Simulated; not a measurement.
# Relaxation around Ni on the Cd site in CdSe

Ni on the Cd site in CdSe, a crystal with space group P6₃mc: charge state +1, in a supercell of 72 atoms whose total spin moment was set to 3 μB. The atoms were relaxed with r²SCAN.

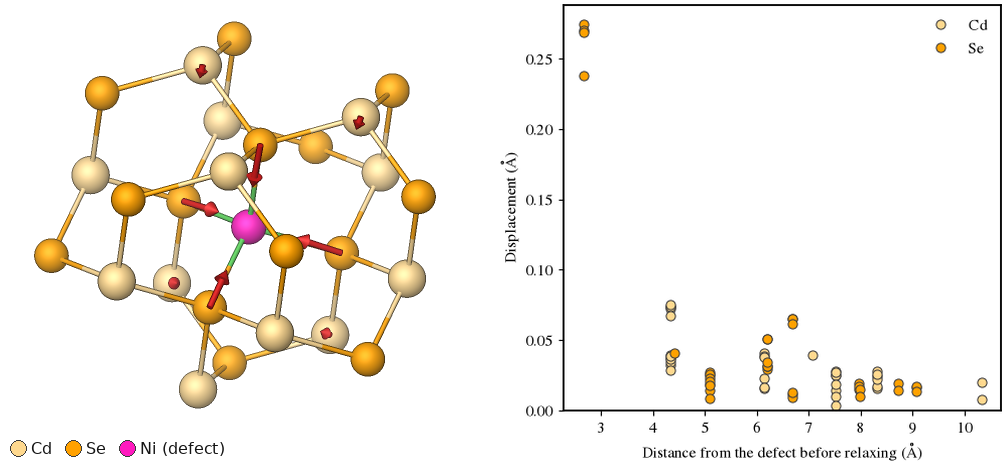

Left: the surroundings of the defect before relaxing, with arrows 5 times as long as the displacements. Right: how far each other atom moves.

The nearest neighbours of the Ni atom are four Se. Their distance from it shrinks from 2.66 to 2.39 Å on average. The largest displacement of another atom is 0.27 Å; beyond 6.5 Å, half the shortest distance between a defect and its periodic image, no atom moves by more than 0.07 Å.

Cost of the run (relaxation of atoms, r2SCAN, spin-polarised, Cd35NiSe36, 72 atoms, charge +1, k-mesh 1×1×1, cutoff 500 eV): 41 s of wall time on 1 × NVIDIA H100 80GB HBM3 with 5 threads of AMD EPYC 7R13 (Zen 3), shared host.
